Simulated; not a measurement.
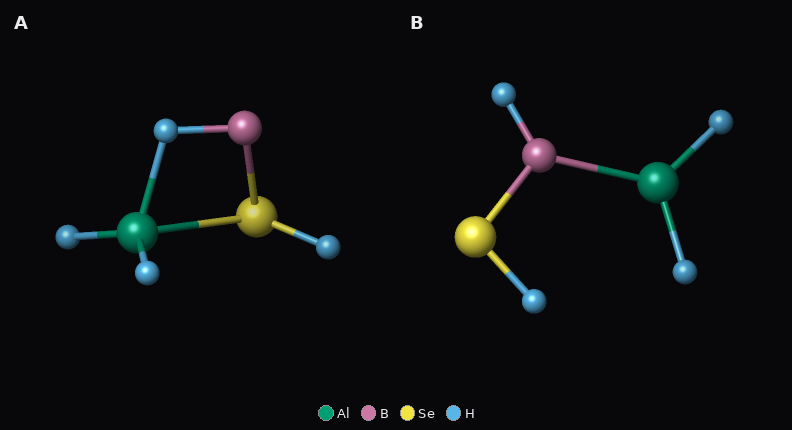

2 stationary structures of one formula. Geometries: PBE0-D4/def2-TZVP. Electronic energies: RHF-CCSD(T) (frozen core)/def2-TZVPP, without zero-point energy. No frequency run is at hand to confirm each as a minimum. Each is one conformer, not always the lowest.

**Which structure is the most stable?**

B is lowest; A lies 48.8 kcal/mol above it (C1).

Give E(B) − E(A) in kcal/mol at these levels too: r2SCAN-D4/def2-TZVPP; PBE0-D4/def2-TZVPP; PBE0-D4/def2-TZVP; B3LYP-D4/def2-TZVPP; RHF-CCSD(T) (frozen core)/def2-TZVPP; ωB97M-V/def2-TZVPP; PBE-D4/def2-TZVPP.

```json
{"level": "r2SCAN-D4/def2-TZVPP", "E(B) − E(A) (kcal/mol)": "−48.9"}
{"level": "PBE0-D4/def2-TZVPP", "E(B) − E(A) (kcal/mol)": "−50.4"}
{"level": "PBE0-D4/def2-TZVP", "E(B) − E(A) (kcal/mol)": "−50.5"}
{"level": "B3LYP-D4/def2-TZVPP", "E(B) − E(A) (kcal/mol)": "−51.8"}
{"level": "RHF-CCSD(T) (frozen core)/def2-TZVPP", "E(B) − E(A) (kcal/mol)": "−48.8"}
{"level": "ωB97M-V/def2-TZVPP", "E(B) − E(A) (kcal/mol)": "−50.3"}
{"level": "PBE-D4/def2-TZVPP", "E(B) − E(A) (kcal/mol)": "−47.9"}
```

Time and hardware: 14 timed runs behind this (inputs of 7 atoms) took 1.9 to 50 s of wall time each (median 4.8 s), on 2 threads of Arm Neoverse V2. Of these: PBE-D4/def2-TZVPP (2 runs), 1.9 to 2.2 s each; CCSD(T)/def2-TZVPP (2 runs), 47 to 50 s each. This isn't a like-for-like benchmark. The hosts were shared, so the times are rough. The program was a development build.
